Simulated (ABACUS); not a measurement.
**Ta$_{4}$NiO$_{11}$: band-structure run (part 1 of 5)**

System: Ta$_{4}$NiO$_{11}$ (16 atoms in the cell).
Method: Kohn-Sham DFT of a periodic cell, OLYP, GBRV ultrasoft 1.5 PBE (ABACUS 3.10.1).

The structure was built on a prototype by a generator; it need not be a known phase. The run did not end well.

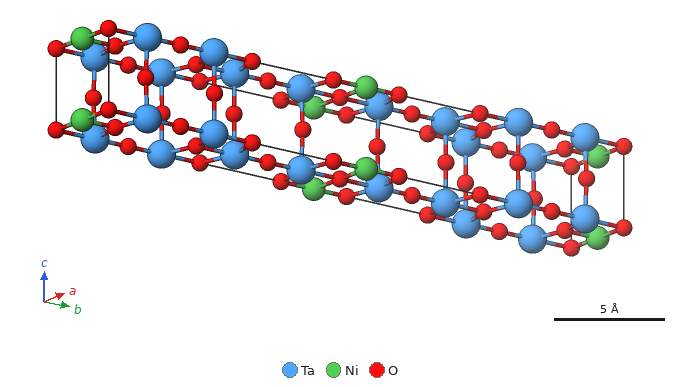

Figure 1. The structure as given in the input (ball-and-stick view of the cell 2 times as large as that of the calculation, set on its symmetry axes, seen at an oblique angle). An atom can appear more than once, as a periodic image.

Input:
```python
"""ABACUS run from a structure file: ASE reads it, the script writes STRU, KPT and INPUT."""
import re
import subprocess
from ase.io import read
from ase.units import Bohr

atoms = read("POSCAR")
atoms = atoms[(-atoms.numbers).argsort(kind="stable")]  # ABACUS lists atoms element by element
pseudo = {'Ta': 'ta_pbe_v1.uspp.F.UPF', 'Ni': 'ni_pbe_v1.4.uspp.F.UPF', 'O': 'o_pbe_v1.2.uspp.F.UPF'}
orbital = {}
magmoms = [0.0, 0.0, 0.0, 0.0, 1.0, 0.0, 0.0, 0.0, 0.0, 0.0, 0.0, 0.0, 0.0, 0.0, 0.0, 0.0]
kmesh = [5, 5, 5]
params = {
    'suffix': 'Ta4NiO11',
    'calculation': 'scf',
    'basis_type': 'pw',
    'pseudo_dir': './',
    'symmetry': 1,
    'dft_functional': 'GGA_X_OPTX+GGA_C_LYP',
    'ecutwfc': 40,
    'pseudo_rcut': 10,
    'nspin': 2,
    'nbands': 89,
    'ks_solver': 'dav',
    'smearing_method': 'fd',
    'smearing_sigma': 0.00367493,
    'scf_thr': 1e-08,
    'scf_nmax': 100,
    'mixing_type': 'broyden',
    'mixing_beta': 0.4,
    'cal_force': 1,
    'cal_stress': 1,
    'ecutrho': 320,
    'out_chg': 1,
    'kpar': 8,
}

symbols = atoms.get_chemical_symbols()
elements = list(dict.fromkeys(symbols))
lines = ["ATOMIC_SPECIES"] + [f"{e} {atoms.get_masses()[symbols.index(e)]:.4f} {pseudo[e]}" for e in elements]
if orbital:
    lines += ["", "NUMERICAL_ORBITAL"] + [orbital[e] for e in elements]
lines += ["", "LATTICE_CONSTANT", f"{1 / Bohr:.10f}", "", "LATTICE_VECTORS"]
lines += [" ".join(f"{x:.10f}" for x in v) for v in atoms.cell]
lines += ["", "ATOMIC_POSITIONS", "Direct"]
for e in elements:
    lines += ["", e, "0.0", str(symbols.count(e))]
    for i, p in enumerate(atoms.get_scaled_positions(wrap=False)):
        if symbols[i] == e:
            mag = "" if magmoms is None else " mag " + " ".join(str(x) for x in (magmoms[i] if isinstance(magmoms[i], list) else [magmoms[i]]))
            lines.append(" ".join(f"{x:.10f}" for x in p) + " 1 1 1" + mag)
open("STRU", "w").write("\n".join(lines) + "\n")
open("KPT", "w").write("K_POINTS\n0\nGamma\n%d %d %d 0 0 0\n" % tuple(kmesh))
open("INPUT", "w").write("INPUT_PARAMETERS\n" + "".join(f"{k:<20s}{v}\n" for k, v in params.items()))

done = subprocess.run(['mpirun', '-np', '8', 'abacus'])
if done.returncode:
    raise SystemExit(done.returncode)
log = open("OUT.Ta4NiO11/running_scf.log").read()
print("final energy (eV):", re.findall(r"FINAL_ETOT_IS (\S+)", log))
```

File POSCAR:
```
Ta4NiO11
1.0
    1.9549500000    -14.8297300000      0.0000000000
    1.9549500000     14.8297300000      0.0000000000
    0.0000000000      0.0000000000      3.8859000000
Ta Ni O
4 1 11
Direct
    0.2043700000      0.7956300000      0.0000000000
    0.9245100000      0.0754900000      0.0000000000
    0.0754900000      0.9245100000      0.0000000000
    0.7956300000      0.2043700000      0.0000000000
    0.5000000000      0.5000000000      0.0000000000
    0.1398700000      0.8601300000      0.0000000000
    0.7210700000      0.2789300000      0.0000000000
    0.4364500000      0.5635500000      0.0000000000
    0.5635500000      0.4364500000      0.0000000000
    0.0000000000      0.0000000000      0.0000000000
    0.8601300000      0.1398700000      0.0000000000
    0.2789300000      0.7210700000      0.0000000000
    0.9279000000      0.0721000000      0.5000000000
    0.0721000000      0.9279000000      0.5000000000
    0.7943600000      0.2056400000      0.5000000000
    0.2056400000      0.7943600000      0.5000000000
```

File INPUT:
```
INPUT_PARAMETERS
suffix              Ta4NiO11
calculation         scf
basis_type          pw
pseudo_dir          ./
symmetry            1
dft_functional      GGA_X_OPTX+GGA_C_LYP
ecutwfc             40
pseudo_rcut         10
nspin               2
nbands              89
ks_solver           dav
smearing_method     fd
smearing_sigma      0.00367493
scf_thr             1e-08
scf_nmax            100
mixing_type         broyden
mixing_beta         0.4
cal_force           1
cal_stress          1
ecutrho             320
out_chg             1
kpar                8
```

File STRU:
```
ATOMIC_SPECIES
Ta 180.9479 ta_pbe_v1.uspp.F.UPF
Ni 58.6934 ni_pbe_v1.4.uspp.F.UPF
O 15.9990 o_pbe_v1.2.uspp.F.UPF

LATTICE_CONSTANT
1.8897261258

LATTICE_VECTORS
1.9549500000 -14.8297300000 0.0000000000
1.9549500000 14.8297300000 0.0000000000
0.0000000000 0.0000000000 3.8859000000

ATOMIC_POSITIONS
Direct

Ta
0.0
4
0.2043700000 0.7956300000 0.0000000000 1 1 1 mag 0.0
0.9245100000 0.0754900000 0.0000000000 1 1 1 mag 0.0
0.0754900000 0.9245100000 0.0000000000 1 1 1 mag 0.0
0.7956300000 0.2043700000 0.0000000000 1 1 1 mag 0.0

Ni
0.0
1
0.5000000000 0.5000000000 0.0000000000 1 1 1 mag 1.0

O
0.0
11
0.1398700000 0.8601300000 0.0000000000 1 1 1 mag 0.0
0.7210700000 0.2789300000 0.0000000000 1 1 1 mag 0.0
0.4364500000 0.5635500000 0.0000000000 1 1 1 mag 0.0
0.5635500000 0.4364500000 0.0000000000 1 1 1 mag 0.0
-0.0000000000 0.0000000000 0.0000000000 1 1 1 mag 0.0
0.8601300000 0.1398700000 0.0000000000 1 1 1 mag 0.0
0.2789300000 0.7210700000 0.0000000000 1 1 1 mag 0.0
0.9279000000 0.0721000000 0.5000000000 1 1 1 mag 0.0
0.0721000000 0.9279000000 0.5000000000 1 1 1 mag 0.0
0.7943600000 0.2056400000 0.5000000000 1 1 1 mag 0.0
0.2056400000 0.7943600000 0.5000000000 1 1 1 mag 0.0
```

File KPT:
```
K_POINTS
0
Gamma
5 5 5 0 0 0
```

Run as:
```bash
OMP_NUM_THREADS=1 python run_abacus.py > log
```

What the program printed:
```
ABACUS v3.10.1

               Atomic-orbital Based Ab-initio Computation at UStc

 ------------------------------------------------------------------------------------

 READING GENERAL INFORMATION
                           global_out_dir = OUT.Ta4NiO11/
                           global_in_card = INPUT
                               pseudo_dir = ./
                              orbital_dir =
                                    DSIZE = 8
                                    GSIZE = 1

 READING UNITCELL INFORMATION
                                    ntype = 3
                  lattice constant (Bohr) = 1.88973
              lattice constant (Angstrom) = 1

 READING ATOM TYPE 1
                               atom label = Ta
                      L=0, number of zeta = 1
                      L=1, number of zeta = 1
                      L=2, number of zeta = 1
             number of atom for this type = 4
               magnetization of element 1 = 0

 READING ATOM TYPE 2
                               atom label = Ni
                      L=0, number of zeta = 1
                      L=1, number of zeta = 1
                      L=2, number of zeta = 1
             number of atom for this type = 1
               magnetization of element 2 = 1

 READING ATOM TYPE 3
                               atom label = O
                      L=0, number of zeta = 1
                      L=1, number of zeta = 1
                      L=2, number of zeta = 1
             number of atom for this type = 11
               magnetization of element 3 = 0

                        TOTAL ATOM NUMBER = 16
DIRECT COORDINATES
    atom                   x                   y                   z     mag                  vx                  vy                  vz
taud_Ta1            0.2043700000        0.7956300000        0.0000000000  0.0000        0.0000000000        0.0000000000        0.0000000000
taud_Ta2            0.9245100000        0.0754900000        0.0000000000  0.0000        0.0000000000        0.0000000000        0.0000000000
taud_Ta3            0.0754900000        0.9245100000        0.0000000000  0.0000        0.0000000000        0.0000000000        0.0000000000
taud_Ta4            0.7956300000        0.2043700000        0.0000000000  0.0000        0.0000000000        0.0000000000        0.0000000000
taud_Ni1            0.5000000000        0.5000000000        0.0000000000  1.0000        0.0000000000        0.0000000000        0.0000000000
taud_O1            0.1398700000        0.8601300000        0.0000000000  0.0000        0.0000000000        0.0000000000        0.0000000000
taud_O2            0.7210700000        0.2789300000        0.0000000000  0.0000        0.0000000000        0.0000000000        0.0000000000
taud_O3            0.4364500000        0.5635500000        0.0000000000  0.0000        0.0000000000        0.0000000000        0.0000000000
taud_O4            0.5635500000        0.4364500000        0.0000000000  0.0000        0.0000000000        0.0000000000        0.0000000000
taud_O5            0.0000000000        0.0000000000        0.0000000000  0.0000        0.0000000000        0.0000000000        0.0000000000
taud_O6            0.8601300000        0.1398700000        0.0000000000  0.0000        0.0000000000        0.0000000000        0.0000000000
taud_O7            0.2789300000        0.7210700000        0.0000000000  0.0000        0.0000000000        0.0000000000        0.0000000000
taud_O8            0.9279000000        0.0721000000        0.5000000000  0.0000        0.0000000000        0.0000000000        0.0000000000
taud_O9            0.0721000000        0.9279000000        0.5000000000  0.0000        0.0000000000        0.0000000000        0.0000000000
taud_O10           0.7943600000        0.2056400000        0.5000000000  0.0000        0.0000000000        0.0000000000        0.0000000000
taud_O11           0.2056400000        0.7943600000        0.5000000000  0.0000        0.0000000000        0.0000000000        0.0000000000

                          Volume (Bohr^3) = 1520.5
                             Volume (A^3) = 225.315

 Lattice vectors: (Cartesian coordinate: in unit of a_0)
             +1.95495            -14.8297                  +0
             +1.95495            +14.8297                  +0
                   +0                  +0             +3.8859
 Reciprocal vectors: (Cartesian coordinate: in unit of 2 pi/a_0)
            +0.255761          -0.0337161                  +0
            +0.255761          +0.0337161                  -0
                   -0                  -0           +0.257341
 The esolver type has been set to : ksdft_pw

                PAO radial cut off (Bohr) = 10

 Read in pseudopotential file is ta_pbe_v1.uspp.F.UPF
                     pseudopotential type = US
          exchange-correlation functional = PBE
                 nonlocal core correction = 1
                        valence electrons = 13
                                     lmax = 3
                           number of zeta = 5
                     number of projectors = 7
                           L of projector = 0
                           L of projector = 0
                           L of projector = 1
                           L of projector = 1
                           L of projector = 2
                           L of projector = 2
                           L of projector = 3
 XC functional updated to : GGA_X_OPTX+GGA_C_LYP
          exchange-correlation functional = GGA_X_OPTX+GGA_C_LYP
                PAO radial cut off (Bohr) = 10

 Read in pseudopotential file is ni_pbe_v1.4.uspp.F.UPF
                     pseudopotential type = US
          exchange-correlation functional = PBE
                 nonlocal core correction = 1
                        valence electrons = 18
                                     lmax = 2
                           number of zeta = 5
                     number of projectors = 6
                           L of projector = 0
                           L of projector = 0
                           L of projector = 1
                           L of projector = 1
                           L of projector = 2
                           L of projector = 2
 XC functional updated to : GGA_X_OPTX+GGA_C_LYP
          exchange-correlation functional = GGA_X_OPTX+GGA_C_LYP
                PAO radial cut off (Bohr) = 10

 Read in pseudopotential file is o_pbe_v1.2.uspp.F.UPF
                     pseudopotential type = US
          exchange-correlation functional = PBE
                 nonlocal core correction = 1
                        valence electrons = 6
                                     lmax = 2
                           number of zeta = 2
                     number of projectors = 5
                           L of projector = 0
                           L of projector = 0
                           L of projector = 1
                           L of projector = 1
                           L of projector = 2
 XC functional updated to : GGA_X_OPTX+GGA_C_LYP
          exchange-correlation functional = GGA_X_OPTX+GGA_C_LYP
     initial pseudo atomic orbital number = 109
 The readin total magnetization is 1

 SETUP THE ELECTRONS NUMBER
            electron number of element Ta = 13
      total electron number of element Ta = 52
            electron number of element Ni = 18
      total electron number of element Ni = 18
             electron number of element O = 6
       total electron number of element O = 66
            AUTOSET number of electrons:  = 136
                           occupied bands = 68
                                   NBANDS = 89
                                   NLOCAL = 144

%%%%%%%%%%%%%%%%%%%%%%%%%%%%%%%%%%%%%%%%%%%%%%%%%%%%%%%%%%%%%%%%%%%%%%%%%%%%%%%%%%%%%%%%%%%%%%%%%%%%%%%%%%
 Warning: the number of valence electrons in pseudopotential > 5 for Ta: [Xe] 4f14 5d3 6s2
 Warning: the number of valence electrons in pseudopotential > 10 for Ni: [Ar] 3d8 4s2
 Pseudopotentials with additional electrons can yield (more) accurate outcomes, but may be less efficient.
 If you're confident that your chosen pseudopotential is appropriate, you can safely ignore this warning.
%%%%%%%%%%%%%%%%%%%%%%%%%%%%%%%%%%%%%%%%%%%%%%%%%%%%%%%%%%%%%%%%%%%%%%%%%%%%%%%%%%%%%%%%%%%%%%%%%%%%%%%%%%

 SETUP THE PLANE WAVE BASIS
 energy cutoff for charge/potential (unit:Ry) = 160
            fft grid for charge/potential = [ 120, 120, 30 ]
                        fft grid division = [ 1, 1, 1 ]
        big fft grid for charge/potential = [ 162, 162, 45 ]
                                     nbxx = 1180980
                                     nrxx = 432000

 SETUP PLANE WAVES FOR CHARGE/POTENTIAL
                    number of plane waves = 51895
                         number of sticks = 2623

 PARALLEL PW FOR CHARGE/POTENTIAL
     PROC   COLUMNS(POT)             PW
        1           2623          51895
 --------------- sum -------------------
        1           2623          51895
                            number of |g| = 7204
                                  max |g| = 14.4729
                                  min |g| = 0

 energy cutoff for dense charge/potential (unit:Ry) = 320
      fft grid for dense charge/potential = [ 162, 162, 45 ]
                                     nrxx = 1180980

 SETUP PLANE WAVES FOR dense CHARGE/POTENTIAL
                    number of plane waves = 146843
                         number of sticks = 5267

 PARALLEL PW FOR dense CHARGE/POTENTIAL
     PROC   COLUMNS(POT)             PW
        1           5267         146843
 --------------- sum -------------------
        1           5267         146843
                            number of |g| = 19782
                                  max |g| = 28.9451
                                  min |g| = 0

----------- Double Check Mixing Parameters Begin ------------
mixing_type: broyden
mixing_beta: 0.4
mixing_gg0: 1
mixing_gg0_min: 0.1
mixing_beta_mag: 1.6
mixing_gg0_mag: 0
mixing_ndim: 8
----------- Double Check Mixing Parameters End ------------

 LATTICE VECTORS: (CARTESIAN COORDINATE: IN UNIT OF A0)
             +1.95495            -14.8297                  +0
             +1.95495            +14.8297                  +0
                   +0                  +0             +3.8859
                       right hand lattice = 1
                                   NORM_A = 14.958
                                   NORM_B = 14.958
                                   NORM_C = 3.8859
                           ALPHA (DEGREE) = 90
                           BETA  (DEGREE) = 90
                           GAMMA (DEGREE) = 164.98

 The lattice vectors have been changed (STRU_SIMPLE.cif)
```

The OLYP band structure behind this (16 atoms in its input) was stopped at its time limit after 54 min of wall time on 8 MPI ranks of Intel Xeon Platinum 8259CL (Skylake/Cascade Lake). The host was shared with other jobs, which can slow a run.
